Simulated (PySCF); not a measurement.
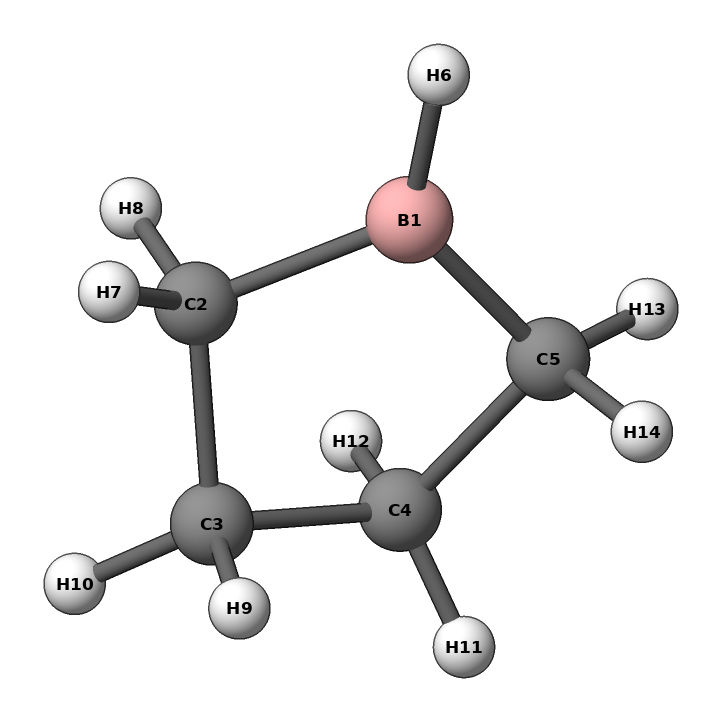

The questions are on isotropic NMR shieldings of the H atoms. Geometry: a frame of a GFN2-xTB molecular-dynamics simulation, not a minimum. Level of theory: GIAO PBE0/pcSseg-1 NMR shielding, non-relativistic, gas phase (PySCF 2.14.0).

Give the isotropic NMR shieldings of the H atoms atom by atom.

```
atom  σ (ppm)
  H6    23.32
  H7    29.56
  H8    30.62
  H9    30.75
 H10    28.62
 H11    30.74
 H12    29.70
 H13    31.03
 H14    30.98
```

The PBE0/pcSseg-1 NMR shielding run behind this (14 atoms in its input) needed 11 s on one thread (processor not recorded).
